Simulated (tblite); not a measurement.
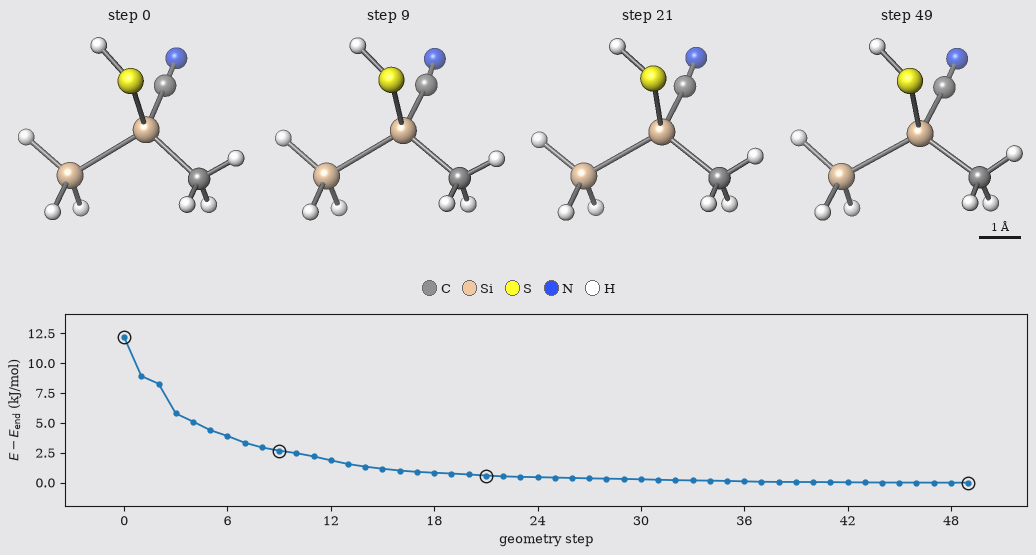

Frames of a relaxation of C₂H₇NSSi₂, marked on the history of the run. A ball-and-stick model, seen at a tilt.

The calculation used GFN2-xTB geometry optimisation, gas phase (tblite). 

Question: Describe the path.

Answer: The atom that moves furthest after the best rigid fit is an H atom (0.18 Å). Largest moves by element: H 0.18 Å, N 0.15 Å, Si 0.14 Å, C 0.10 Å, S 0.08 Å. Some distances before and after: C–Si 1.852 → 1.900 Å, S–Si 2.160 → 2.185 Å, H–Si 1.487 → 1.464 Å, H–S 1.342 → 1.324 Å. Among the angles between lasting bonds that change: C–Si–Si 108.9° → 117.5°, C–Si–C 112.4° → 105.8°, S–Si–C 109.7° → 103.6°. After 49 geometry steps the energy has fallen by 12.2 kJ/mol. From step 0 to 9: a C atom moves most (0.08 Å), energy −9.51 kJ/mol. From step 9 to 21: the N atom moves most (0.09 Å), energy −2.09 kJ/mol. From step 21 to 49: the S atom moves most (0.09 Å), energy −0.60 kJ/mol.

The GFN2-xTB geometry optimisation behind this (13 atoms in its input) took 0.58 s of wall time on one thread of Arm Neoverse N1, with a peak memory of 0.18 GiB. The host was shared with other jobs.
